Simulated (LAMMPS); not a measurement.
# From melt to solid: 58ZnO–42GeO₂ (mol %) glass

104 atoms are held at 4000 K as a melt and then, over the shaded 18.5 ps, cooled to 300 K at 200 K/ps at fixed volume, with the pair potential of Pedone and co-workers (2006) in LAMMPS; after 10 ps more at zero pressure the cell has 4.75 g/cm³. Dots are single snapshots, and so few atoms make the temperature jump about.

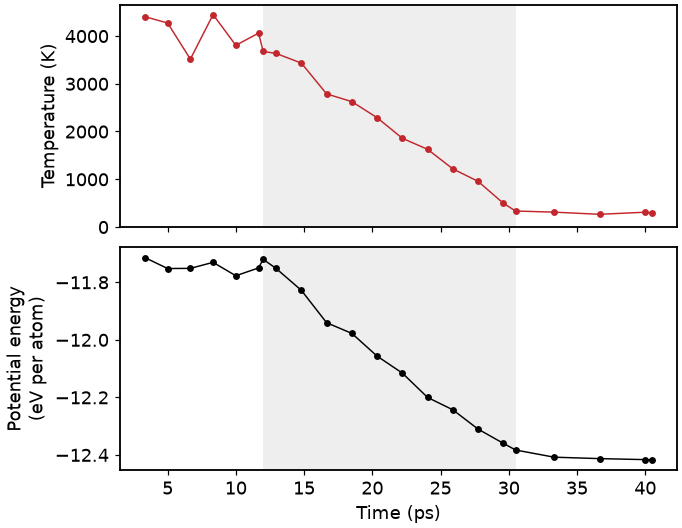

From the melt to the end the potential energy falls by 0.67 eV per atom. Atoms that swing about fixed places lose 3/2 k_B of it for each kelvin, 0.47 eV from the mean 3963 K of the melt to 291 K; the other 0.20 eV goes with the change of structure, and with the wider swings of a melt. 200 K/ps is 2 × 10¹⁴ K/s, far faster than a real melt is cooled.

Unless a measurement is named, the values are calculated.

Measured cost: 10 s on 1 thread of Arm Neoverse V1, shared host (LAMMPS, preparing the cell, Zn25Ge18O61, 104 atoms).
